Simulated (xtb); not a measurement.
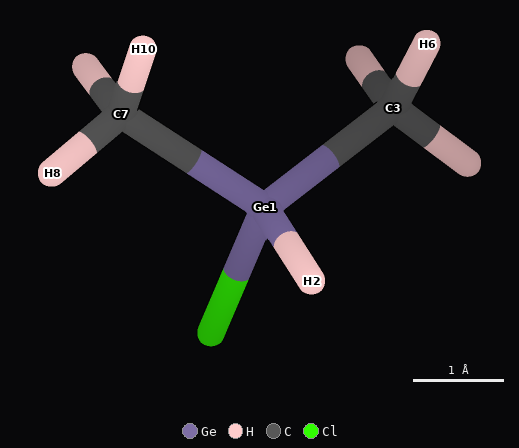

**Figure 1.** The structure (stick view, seen at a tilt; atoms are numbered from 1 in the order of the input). Sticks mark near contacts.

Run report: C$_{2}$H$_{7}$ClGe, frequency calculation (part 1 of 2)

C$_{2}$H$_{7}$ClGe, SMILES [H][Ge]([CH3])([CH3])[Cl], computed with GFN2-xTB (xtb 6.7.1 later snapshot).

The geometry was optimised with GFN2-xTB.

Input (struc.tmol):
```
$coord
     -0.509999286514     -0.864077270485      0.894728628227  ge
     -0.603332859809     -1.021869401891      3.768983166521  h
      3.020594929386     -1.041957190596     -0.341019976450  c
      3.044103122376     -1.009397209469     -2.395208965702  h
      3.924621010145     -2.776536800390      0.282948692640  h
      4.119716335252      0.547642630917      0.346897024698  h
     -2.372664533035      2.139906966265     -0.342153812125  c
     -4.319592667453      2.109217814001      0.309008015899  h
     -2.383454869207      2.156838912342     -2.396664054818  h
     -1.493507248075      3.871916548529      0.317814139640  h
     -2.426521727587     -4.111703896483     -0.445313961268  cl
$end
```

File .CHRG:
```
0
```

File .UHF:
```
0
```

File detailed.inp:
```
$hess
   sccacc=30
$end
```

Run on 1 thread of Arm Neoverse V2, 24 GiB of memory available, shared host.

Run as:
```bash
xtb -I detailed.inp --gfn2 --hess --parallel 1 -- struc.tmol > xtb.out 2> xtb.err
```

Log:
```
* xtb version 6.7.1
   ID    Z sym.   atoms
    1   32 ge     1
    2    1 h      2, 4-6, 8-10
    3    6 c      3, 7
    4   17 cl     11

           -------------------------------------------------
          |                Calculation Setup                |
           -------------------------------------------------

          program call               : xtb -I detailed.inp --gfn2 --hess --parallel 1 -- struc.tmol
          coordinate file            : struc.tmol
          omp threads                :                     1

           -------------------------------------------------
          |                 G F N 2 - x T B                 |
           -------------------------------------------------

      * Hamiltonian:
        H0-scaling (s, p, d)           1.850000    2.230000    2.230000
        zeta-weighting                 0.500000
      * Dispersion:
        s8                             2.700000
        a1                             0.520000
        a2                             5.000000
        s9                             5.000000
      * Repulsion:
        kExp                           1.500000    1.000000
        rExp                           1.000000
      * Coulomb:
        alpha                          2.000000
        third order                    shell-resolved
        anisotropic                    true
        a3                             3.000000
        a5                             4.000000
        cn-shift                       1.200000
        cn-exp                         4.000000
        max-rad                        5.000000

          ...................................................
          :                      SETUP                      :
          :.................................................:
          :  # basis functions                  35          :
          :  # atomic orbitals                  33          :
          :  # shells                           17          :
          :  # electrons                        26          :
          :  max. iterations                   250          :
          :  Hamiltonian                  GFN2-xTB          :
          :  restarted?                      false          :
          :  GBSA solvation                  false          :
          :  PC potential                    false          :
          :  electronic temp.          300.0000000     K    :
          :  accuracy                    1.0000000          :
          :  -> integral cutoff          0.2500000E+02      :
          :  -> integral neglect         0.1000000E-07      :
          :  -> SCF convergence          0.1000000E-05 Eh   :
          :  -> wf. convergence          0.1000000E-03 e    :
          :  Broyden damping             0.4000000          :
          :  net charge                          0          :
          :  unpaired electrons                  0          :
          ...................................................

 iter      E             dE          RMSdq      gap      omega  full diag
   1    -14.3329911 -0.143330E+02  0.399E+00    7.03       0.0  T
   2    -14.2514574  0.815338E-01  0.734E+00    8.27       1.0  T
   3    -14.4628434 -0.211386E+00  0.382E+00    7.95       1.0  T
   4    -14.4664900 -0.364655E-02  0.222E+00    7.93       1.0  T
   5    -14.4897123 -0.232223E-01  0.343E-01    7.71       1.0  T
   6    -14.4897466 -0.342835E-04  0.230E-01    7.71       1.0  T
   7    -14.4899170 -0.170413E-03  0.469E-02    7.72       1.0  T
   8    -14.4899204 -0.335972E-05  0.326E-02    7.71       1.0  T
   9    -14.4899239 -0.348754E-05  0.970E-03    7.70       3.1  T
  10    -14.4899242 -0.340197E-06  0.592E-03    7.70       5.1  T
  11    -14.4899243 -0.745435E-07  0.170E-03    7.70      17.8  T
  12    -14.4899243 -0.298402E-08  0.992E-04    7.70      30.4  T
  13    -14.4899243 -0.119087E-08  0.764E-04    7.70      39.5  T

   *** convergence criteria satisfied after 13 iterations ***

         #    Occupation            Energy/Eh            Energy/eV
      -------------------------------------------------------------
         1        2.0000           -1.0381475             -28.2494
       ...           ...                  ...                  ...
         7        2.0000           -0.4818941             -13.1130
         8        2.0000           -0.4803757             -13.0717
         9        2.0000           -0.4438114             -12.0767
        10        2.0000           -0.4411584             -12.0045
        11        2.0000           -0.4385310             -11.9330
        12        2.0000           -0.4129609             -11.2372
        13        2.0000           -0.4094162             -11.1408 (HOMO)
        14                         -0.1263916              -3.4393 (LUMO)
        15                         -0.0921811              -2.5084
        16                         -0.0680823              -1.8526
        17                         -0.0428205              -1.1652
        18                          0.0370285               1.0076
       ...                                ...                  ...
        33                          1.2423005              33.8047
      -------------------------------------------------------------
                  HL-Gap            0.2830246 Eh            7.7015 eV
             Fermi-level           -0.2679039 Eh           -7.2900 eV

 SCC (total)                   0 d,  0 h,  0 min,  0.005 sec
 SCC setup                      ...        0 min,  0.000 sec (  1.143%)
 Dispersion                     ...        0 min,  0.000 sec (  0.760%)
 classical contributions        ...        0 min,  0.000 sec (  0.133%)
 integral evaluation            ...        0 min,  0.001 sec ( 12.656%)
 iterations                     ...        0 min,  0.003 sec ( 60.997%)
 molecular gradient             ...        0 min,  0.001 sec ( 23.196%)
 printout                       ...        0 min,  0.000 sec (  0.919%)

         :::::::::::::::::::::::::::::::::::::::::::::::::::::
         ::                     SUMMARY                     ::
         :::::::::::::::::::::::::::::::::::::::::::::::::::::
         :: total energy             -14.365325334346 Eh    ::
         :: gradient norm              0.000050684146 Eh/a0 ::
         :: HOMO-LUMO gap              7.701492456043 eV    ::
         ::.................................................::
         :: SCC energy               -14.489911568336 Eh    ::
         :: -> isotropic ES            0.001756559882 Eh    ::
         :: -> anisotropic ES          0.002443312034 Eh    ::
         :: -> anisotropic XC          0.005792499841 Eh    ::
         :: -> dispersion             -0.006208906276 Eh    ::
         :: repulsion energy           0.124586233990 Eh    ::
         :: add. restraining           0.000000000000 Eh    ::
         :: total charge               0.000000000000 e     ::
         :::::::::::::::::::::::::::::::::::::::::::::::::::::

           -------------------------------------------------
          |                Numerical Hessian                |
           -------------------------------------------------
step length          :   0.00500
SCC accuracy         :  30.00000
Hessian scale factor :   1.00000
frozen atoms in %    :   0.00000    0
RMS gradient         :   0.00005
estimated CPU  time      0.00 min

writing file <hessian>, containing the non-mass-weighted Hessian matrix in atomic units (Eₕ/Bohr²).

 projected vibrational frequencies (cm⁻¹)
eigval :       -0.00    -0.00    -0.00    -0.00     0.00     0.00
eigval :      105.33   113.21   145.82   147.12   160.50   364.73
eigval :      543.21   574.53   585.68   627.22   744.79   796.85
eigval :      805.69   806.27  1313.40  1317.88  1450.05  1452.47
eigval :     1454.05  1457.39  1818.64  2998.39  3004.71  3016.84
eigval :     3018.17  3027.59  3029.55
           -------------------------------------------------
          |                Property Printout                |
           -------------------------------------------------

    * Orbital Energies and Occupations

         #    Occupation            Energy/Eh            Energy/eV
      -------------------------------------------------------------
         1        2.0000           -1.0381462             -28.2494
         2        2.0000           -0.6401927             -17.4205
         3        2.0000           -0.5900036             -16.0548
         4        2.0000           -0.5757506             -15.6670
         5        2.0000           -0.4884599             -13.2917
         6        2.0000           -0.4866211             -13.2416
         7        2.0000           -0.4818957             -13.1130
         8        2.0000           -0.4803772             -13.0717
         9        2.0000           -0.4438131             -12.0768
        10        2.0000           -0.4411593             -12.0046
        11        2.0000           -0.4385316             -11.9331
        12        2.0000           -0.4129618             -11.2373
        13        2.0000           -0.4094168             -11.1408 (HOMO)
        14                         -0.1263948              -3.4394 (LUMO)
        15                         -0.0921843              -2.5085
        16                         -0.0680859              -1.8527
        17                         -0.0428249              -1.1653
        18                          0.0370304               1.0076
        19                          0.0372112               1.0126
        20                          0.0427922               1.1644
        21                          0.0491574               1.3376
        22                          0.0777860               2.1167
        23                          0.1335589               3.6343
        24                          0.1648140               4.4848
       ...                                ...                  ...
        33                          1.2422952              33.8046
      -------------------------------------------------------------
                  HL-Gap            0.2830220 Eh            7.7014 eV
             Fermi-level           -0.2679058 Eh           -7.2901 eV

     #   Z          covCN         q      C6AA      α(0)
     1  32          3.518     0.203   169.545    23.476
     2   1          0.932    -0.023     3.483     2.918
     3   6          3.660    -0.150    23.712     6.988
     4   1          0.925     0.055     2.260     2.351
     5   1          0.925     0.054     2.265     2.354
     6   1          0.925     0.050     2.317     2.381
     7   6          3.660    -0.150    23.712     6.988
     8   1          0.925     0.054     2.266     2.354
     9   1          0.925     0.055     2.259     2.351
    10   1          0.925     0.050     2.317     2.381
    11  17          0.816    -0.200   105.352    15.702

 Mol. C6AA /au·bohr⁶  :       1917.381122
 Mol. C8AA /au·bohr⁸  :      78637.500434
 Mol. α(0) /au        :         70.241236

Wiberg/Mayer (AO) data.
largest (>0.10) Wiberg bond orders for each atom
```

Run time: the xtb run behind this (11 atoms in its input) took 0.18 s (wall time) on one thread of Arm Neoverse V2. The machine was shared, so the time is rough.
